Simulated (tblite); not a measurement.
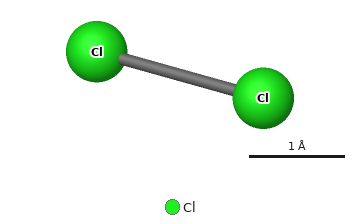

**Figure 1.** The input geometry (ball-and-stick view, seen at a tilt). Bond lengths as drawn: Cl–Cl 2.11 Å.

Geometry relaxation of Cl2

The run: geometry relaxation of Cl2 (chlorine molecule), SMILES ClCl. Method and program: GFN2-xTB geometry optimisation, gas phase (tblite 0.8.0).

## Log
```
step      E/eV     max force
  0    -247.00223    1.267
  1    -247.03979    0.796
  2    -247.06043    0.155
  3    -247.06113    0.014
  4    -247.06114    0.000
```

## Trajectory as extended XYZ (Å, eV, eV/Å), 5 frames, from step=0 to step=4
```
2
Properties=species:S:1:pos:R:3:forces:R:3 step=0 energy=-247.00223
Cl    1.0552   -0.0061   -0.0053   -1.2670   0.0090  -0.0110
Cl   -1.0497    0.0087   -0.0230    1.2670  -0.0090   0.0110
2
Properties=species:S:1:pos:R:3:forces:R:3 step=1 energy=-247.03979
Cl    1.0371   -0.0060   -0.0054   -0.7960   0.0060  -0.0070
Cl   -1.0316    0.0085   -0.0229    0.7960  -0.0060   0.0070
2
Properties=species:S:1:pos:R:3:forces:R:3 step=2 energy=-247.06043
Cl    1.0066   -0.0058   -0.0057    0.1550  -0.0010   0.0010
Cl   -1.0011    0.0083   -0.0226   -0.1550   0.0010  -0.0010
2
Properties=species:S:1:pos:R:3:forces:R:3 step=3 energy=-247.06113
Cl    1.0115   -0.0058   -0.0056   -0.0140   0.0000   0.0000
Cl   -1.0060    0.0083   -0.0226    0.0140   0.0000   0.0000
2
Properties=species:S:1:pos:R:3:forces:R:3 step=4 energy=-247.06114
Cl    1.0111   -0.0058   -0.0057    0.0000   0.0000   0.0000
Cl   -1.0056    0.0083   -0.0226    0.0000   0.0000   0.0000
```

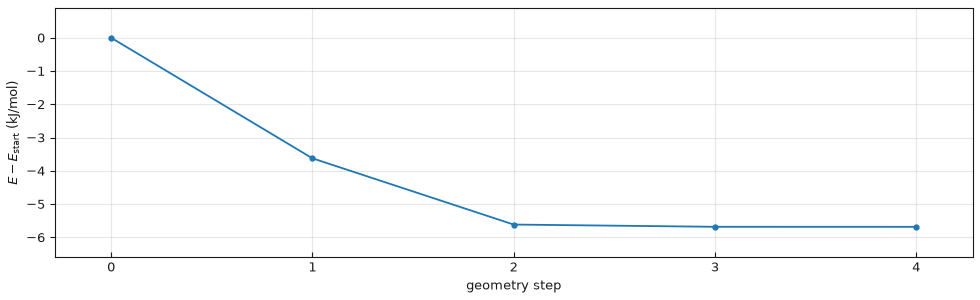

**Figure 2.** Progress of the relaxation, step by step (steps are counted from 0).

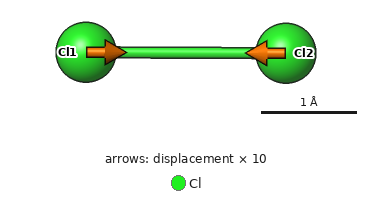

**Figure 3.** The starting structure with the displacements as orange arrows, magnified 10 times (ball-and-stick view, seen at a tilt). The two geometries are laid on each other by the best rigid fit. The largest moves after the best rigid fit, 0.044 Å, are those of Cl1 and Cl2. Distances before and after: Cl1–Cl2 2.105 → 2.017 Å. After 4 geometry steps the energy has fallen by 5.68 kJ/mol. Largest force component: 1.3 eV/Å at the start, under 0.0001 eV/Å at the end. (Atoms are counted from 1 in the order of the input.)

This output came from the following input.

## Input
```
{"job": {"kind": "relax", "xc": "GFN2-xTB", "basis": "xTB"}, "charge": 0, "multiplicity": 1}
Cl     1.055200    -0.006100    -0.005300
Cl    -1.049700     0.008700    -0.023000
```

The first line tells a small driver script what to run in tblite; the rest is the geometry in Å.

Launched with:
```bash
OMP_NUM_THREADS=1 python <driver script> task.json out
```

## Summary

- outcome: converged
- total energy: −247.0611 eV
- hardware: 1 CPU thread, shared host
- peak memory: 0.19 GiB

Time and hardware: the GFN2-xTB geometry optimisation behind this (2 atoms in its input) needed 0.02 s of wall time on one thread of Arm Neoverse V1. The machine was shared with other jobs, which can slow a run.
